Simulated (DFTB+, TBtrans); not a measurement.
# Bithiophenedithiol between two carbon chains: one junction, five ways to compute it

The conductance of bithiophenedithiol between two carbon chains at zero bias, for electrons of each energy, on one geometry, by PBE and DZP basis (SIESTA); PBE and SZP basis (SIESTA); DFTB with the mio parameters (DFTB+); GFN1-xTB (DFTB+); GFN2-xTB (DFTB+). SZ, SZP and DZP are atomic-orbital bases of growing size. The atoms stand where they were built, without relaxation. Both spins are treated alike.

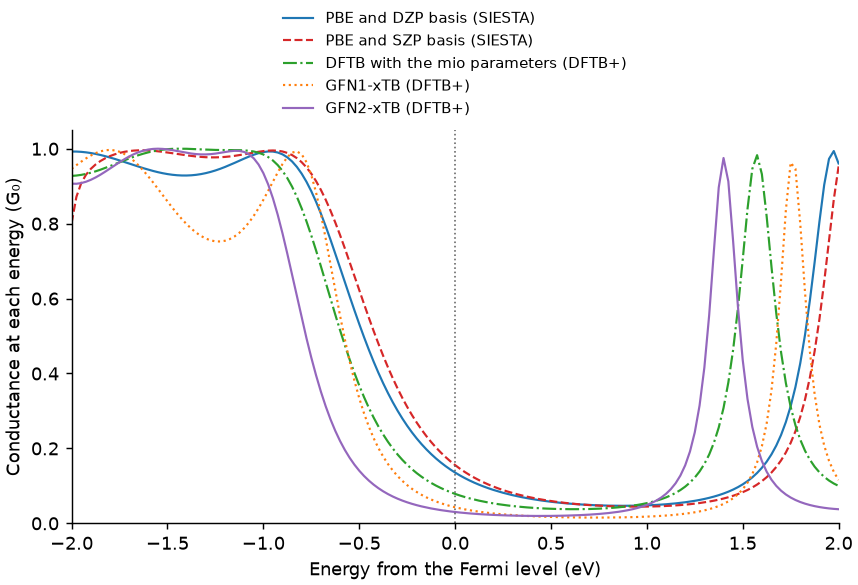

| run | conductance at the Fermi level (G₀ = 2e²/h) |
| --- | --- |
| PBE and DZP basis (SIESTA) | 0.136 |
| PBE and SZP basis (SIESTA) | 0.155 |
| DFTB with the mio parameters (DFTB+) | 0.0786 |
| GFN1-xTB (DFTB+) | 0.0429 |
| GFN2-xTB (DFTB+) | 0.0302 |

At the Fermi level the largest conductance, 0.155 G₀ (PBE and SZP basis (SIESTA)), is 5.1 times the smallest, 0.0302 G₀ (GFN2-xTB (DFTB+)). The largest difference from the first one anywhere in the window is 0.96 G₀. Peaks and dips narrower than the step between energies can be missed or misdrawn.

Wall times in the study that this comes from, which may hold more runs than are used here (HC6S, 32 atoms, k-mesh 1×1×2, transverse mesh 1×1), all on 1 thread of AMD EPYC 9R45 (Zen 5), shared host:

| program | run | level | basis | wall time |
| --- | --- | --- | --- | --- |
| TBtrans | transmission | PBE | DZP | 7.4 s |
| TBtrans | transmission | PBE | SZP | 3.3 s |
| DFTB+ | – | – | – | 3 s |
| DFTB+ | whole script | GFN1-xTB | – | 0.65 s |
| DFTB+ | whole script | GFN2-xTB | – | 0.61 s |

Each time is that of one step. Some steps read the files of earlier runs, which need not all be listed here.
